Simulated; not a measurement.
# Mg on the Pt(100) surface

Mg atoms on one face of a Pt(100) slab of four planes, one for every four atoms of the outermost plane. The atoms were relaxed with PBE. Deeper planes are drawn paler.

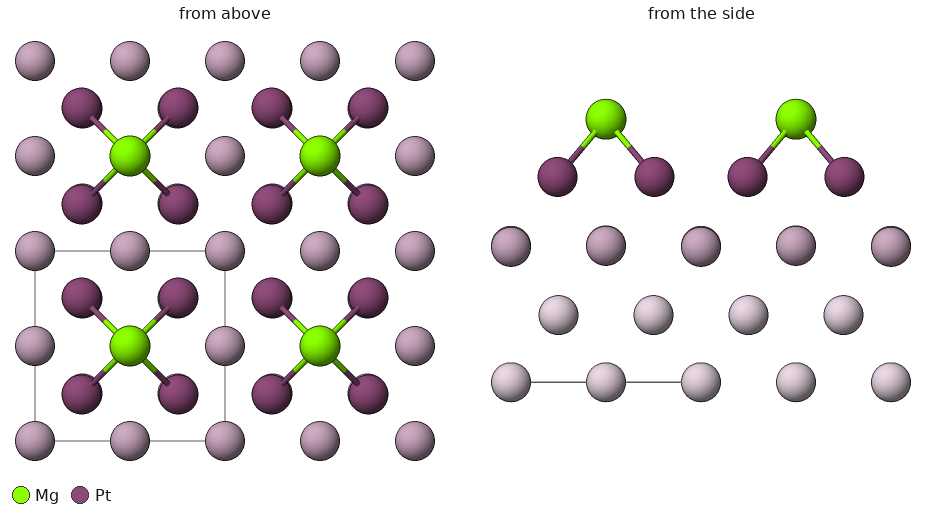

Each Mg sits in a hollow between four atoms, 1.68 Å above the outermost plane of Pt, with Mg–Pt distances of 2.61 Å. Whether another site would be lower in energy isn't told by this run.

Cost of the run (relaxation of atoms and DOS, PBE, MgPt16, 17 atoms, k-mesh 6×6×1, cutoff 420 eV): 4.1 min of wall time on 4 threads of Arm Neoverse V1, shared host.
